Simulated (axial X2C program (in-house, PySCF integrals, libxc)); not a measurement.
**DbF: relativistic diatomic calculation**

- system: DbF, single determinant with Ω = 1.
- method: PBE0, two-component X2C with atomic mean-field Coulomb and Gaunt terms, Db dyall-cv3z, F dyall-av3z (cores contracted) (axial X2C program (in-house, PySCF integrals, libxc))

**Outcome**

- outcome: not converged in a step after the SCF shown
- hardware: 1 thread of Intel Xeon @ 2.60GHz (Ice Lake), 24 GiB of memory available, shared host
- wall time: 6.3 s
- peak memory: 0.82 GiB

**What went wrong**

The SCF whose log is shown converged, but a later step did not. The run therefore gave no full result.

**Input file**
```
{"zs": [105, 9], "q": 0, "bas": ["dyall-cv3z", "dyall-av3z"], "levels": ["PBE0", "HF", "BLYP"], "cc": true, "r0": 2.13, "thr": -1.0, "nmax": 90, "npts": 10, "nst": 2, "ntry": 6}
```

The line is the task of a batch: nuclear charges, charge, bases, the levels to run, a first guess of the distance and further settings. This report covers PBE0 with spin-orbit coupling. The log is that of the reference distance 1.884 Å.

Launched within a batch (the task file carries these settings):
```bash
python <driver script> task.json out
```

**The program's output**
```
two-component X2C + atomic mean field  PBE0
basis functions 276  fitting functions 1228  grid points 5076
iter        total energy     max residual
   1     -39736.391725726     4.90e+01
   2     -39738.429375094     4.76e+01
   3     -39739.788475109     4.57e+01
   4     -39742.161905416     2.29e+01
   5     -39742.766397636     6.26e+00
   6     -39742.970379796     5.26e+00
   7     -39743.081218073     2.27e+00
   8     -39743.107267281     1.15e+00
   9     -39743.121458078     4.60e-01
  10     -39743.129699036     3.46e-01
  11     -39743.134085625     2.16e-01
  12     -39743.135477252     1.48e-01
  13     -39743.136182591     2.83e-02
  14     -39743.136437678     3.39e-02
  15     -39743.136548545     1.48e-02
  16     -39743.136619954     8.76e-03
  17     -39743.136670746     6.52e-03
  18     -39743.136714017     5.80e-03
  19     -39743.136756658     1.95e-02
  20     -39743.136784381     8.97e-03
  21     -39743.136799711     6.80e-03
  22     -39743.136807948     7.16e-03
  23     -39743.136813292     2.35e-03
  24     -39743.136817178     1.50e-03
  25     -39743.136819223     1.43e-03
  26     -39743.136820945     2.05e-03
  27     -39743.136821988     7.54e-04
  28     -39743.136822515     1.82e-03
  29     -39743.136822825     4.93e-04
  30     -39743.136823014     3.14e-04
  31     -39743.136823101     4.76e-04
  32     -39743.136823141     1.20e-04
  33     -39743.136823156     1.82e-04
  34     -39743.136823161     2.38e-04
  35     -39743.136823163     1.17e-04
  36     -39743.136823164     4.52e-05
  37     -39743.136823164     7.80e-05
  38     -39743.136823164     1.98e-05
converged
one-electron -54127.24243686  Coulomb 14809.07417756  exact exchange -157.14779099  xc functional -484.00799639  nuclear repulsion 265.43124433  atomic mean-field constant -49.24402082
```

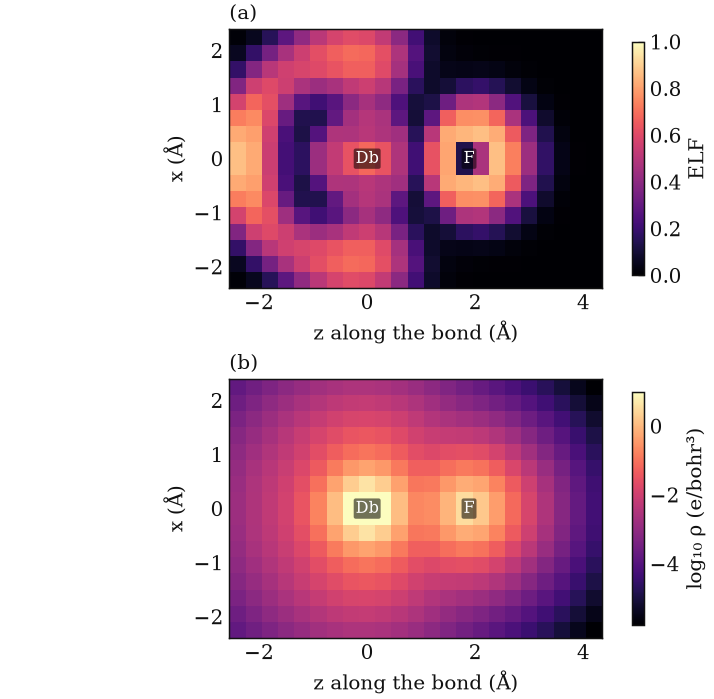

(a) electron localisation function; (b) electron density on a logarithmic scale, in a plane that holds the axis, at 1.88 Å, on points 0.3 Å apart (one half computed, the other mirrored); the structure near the nuclei is finer than these points.

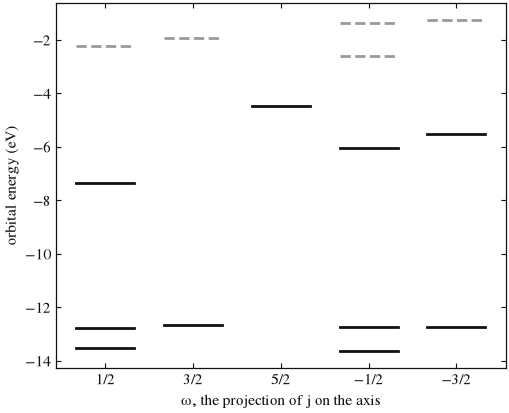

Orbital energies near the frontier at 1.88 Å, filled (solid) and empty (dashed). The highest filled spinor (5/2; 99 % Db d) lies at −4.49 eV, the lowest empty one (−1/2; 63 % Db d, 29 % Db p) at −2.62 eV.
